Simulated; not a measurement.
# C₆H₂₁AlN₂ (Al(NMe3)2H3): what the fields show

Input file:

```
crystal:
  periodic: [false, false, false]
  atoms:
    - {symbol: Al, position_ang: [-0.000628, 0.000101, 0.000221]}
    - {symbol: N, position_ang: [-0.005293, 0.003523, 2.224350]}
    - {symbol: C, position_ang: [0.686923, 1.218059, 2.679432]}
    - {symbol: C, position_ang: [-1.403991, -0.002623, 2.677027]}
    - {symbol: C, position_ang: [0.698701, -1.202853, 2.683037]}
    - {symbol: H, position_ang: [0.722120, 1.277599, 3.792797]}
    - {symbol: H, position_ang: [0.161061, 2.107750, 2.282580]}
    - {symbol: H, position_ang: [1.719897, 1.220027, 2.280985]}
    - {symbol: H, position_ang: [-1.921313, 0.889654, 2.274571]}
    - {symbol: H, position_ang: [-1.910831, -0.904204, 2.282250]}
    - {symbol: H, position_ang: [-1.475219, 0.001899, 3.790252]}
    - {symbol: H, position_ang: [0.185238, -2.098731, 2.283642]}
    - {symbol: H, position_ang: [1.733506, -1.192691, 2.289738]}
    - {symbol: H, position_ang: [0.728735, -1.262064, 3.796571]}
    - {symbol: N, position_ang: [0.004959, -0.003466, -2.224006]}
    - {symbol: C, position_ang: [0.731231, 1.190770, -2.679759]}
    - {symbol: C, position_ang: [0.678711, -1.229479, -2.676055]}
    - {symbol: C, position_ang: [-1.391249, 0.026037, -2.683427]}
    - {symbol: H, position_ang: [0.767004, 1.248632, -3.793226]}
    - {symbol: H, position_ang: [1.764046, 1.163444, -2.282109]}
    - {symbol: H, position_ang: [0.231163, 2.095444, -2.283266]}
    - {symbol: H, position_ang: [1.709859, -1.248844, -2.273418]}
    - {symbol: H, position_ang: [0.136334, -2.110379, -2.281862]}
    - {symbol: H, position_ang: [0.717496, -1.289152, -3.789322]}
    - {symbol: H, position_ang: [-1.925535, -0.857463, -2.283837]}
    - {symbol: H, position_ang: [-1.885021, 0.936054, -2.291508]}
    - {symbol: H, position_ang: [-1.456522, 0.022619, -3.797052]}
    - {symbol: H, position_ang: [1.635945, -0.014001, 0.004265]}
    - {symbol: H, position_ang: [-0.806437, 1.424629, -0.003620]}
    - {symbol: H, position_ang: [-0.830892, -1.410271, 0.000760]}
basis:
  gaussian: {orbitals: def2-TZVP, initial_orbitals: start.molden}
hamiltonian: {xc: pbe0, dispersion: d4}
scf: {omitted_lower_state_checks: [starts]}
output: {forces: true, orbitals: {seedname: orbitals}}
```

Run with:

```sh
dft run in.yaml --threads 4 --pin off --events-out ev --progress --plain --max-ram 6963MiB
```

Geometry: PBE-D4/def2-SVP; not at a stationary point (largest force 0.5 eV/Å).

Method: RKS PBE0-D4/def2-TZVP.

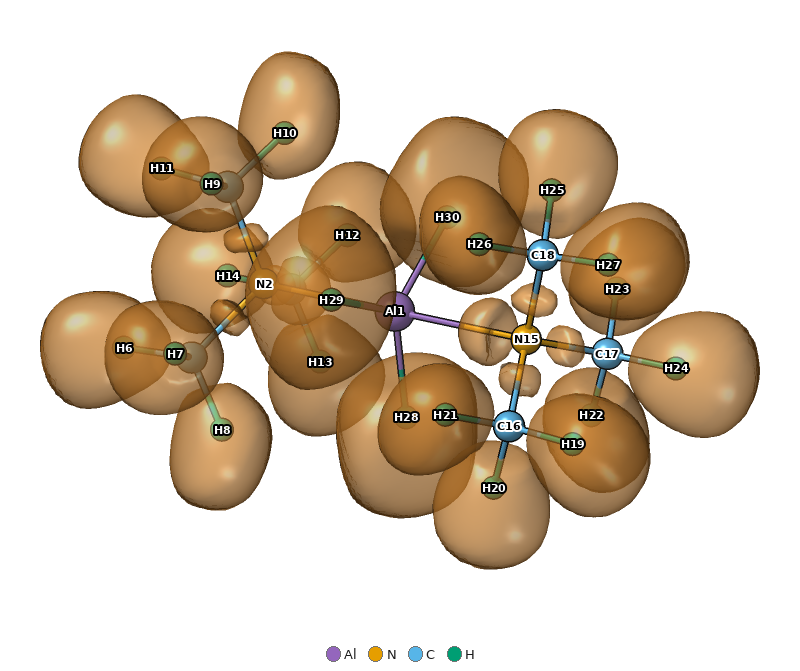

Figure 1. Isosurface of the electron localisation function at 0.85 (orange), seen at a tilt. Core shells and regions of very low density are left out.

### Describe the localisation domains.

The ELF exceeds this value in six regions between bonded C–N atoms (shared pairs), 21 regions around hydrogen nuclei and two lobes of the valence shell of N pointing towards Al. Profiles from the grid: C–N (1.47 Å): the ELF peaks at about 0.95 between the atoms, as expected for localised, covalent bonding. Al–N (2.22 Å): the ELF peaks at about 0.95 in the valence shell of N, 0.7 Å from its nucleus, and is about 0.75 at the midpoint.

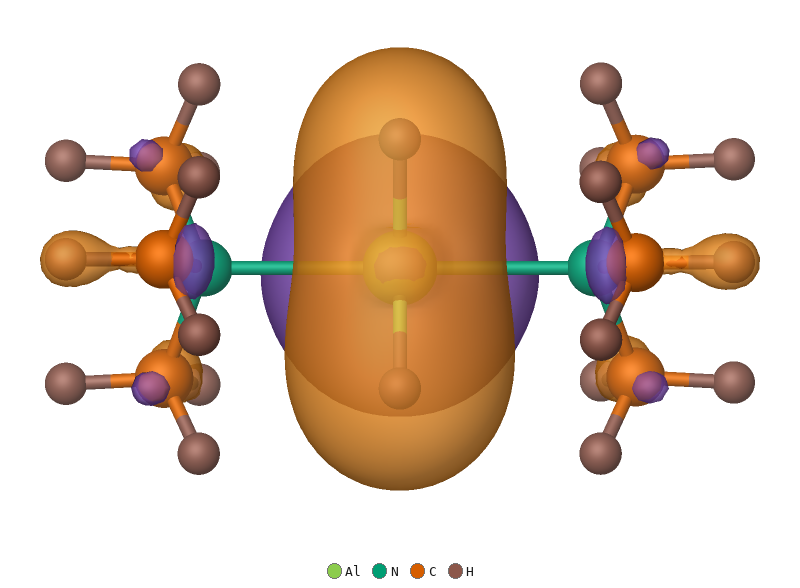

Figure 2. The HOMO at ±0.06 Å⁻³ᐟ² (orange and purple are the two phases), seen from one side.

### What is the character of this orbital?

It lies mainly on H28 (about 40 %), Al1 (about 30 %), H29 (about 10 %) and H30 (about 10 %). It is one of a degenerate set, so its orientation is arbitrary. Its energy is −6.85 eV.

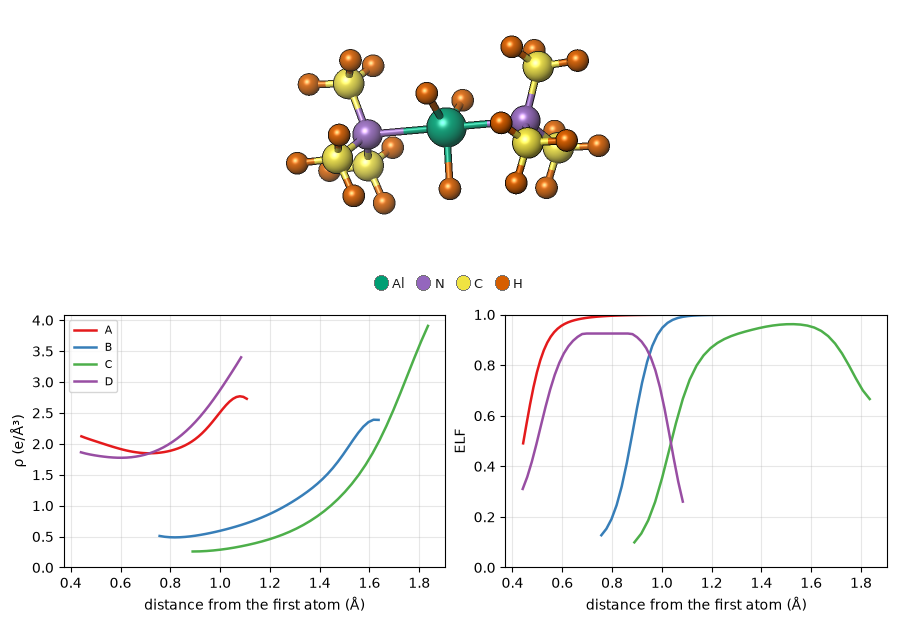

Figure 3. Electron density and electron localisation function along straight lines between neighbouring atoms. The curves leave out the atomic cores. The structure is drawn too.

### Which curve belongs to which contact (Al–H, Al–N, C–H and C–N)? The first atom named is at distance zero.

Curve A: C–H (1.11 Å): the density is about 2 e/Å³ at the midpoint; the ELF climbs to about 1 towards the hydrogen, as it does in any bond to H; a covalent bond by its length. Curve B: Al–H (1.64 Å): the density is about 0.49 e/Å³ at the midpoint; the ELF climbs to about 1 towards the hydrogen. Curve C: Al–N (2.22 Å): the density is about 0.37 e/Å³ at the midpoint; the ELF peaks at about 0.95 in the valence shell of N, 0.7 Å from its nucleus, and is about 0.75 at the midpoint. Curve D: C–N (1.47 Å): ρ is about 1.9 e/Å³ halfway; the ELF peaks at about 0.95 between the atoms, as expected for a covalent bond.

The PBE0-D4/def2-TZVP single point behind this (30 atoms in its input) needed 23 s of wall time on 4 threads of Arm Neoverse V2. The host was shared with other jobs. The program was a development build.
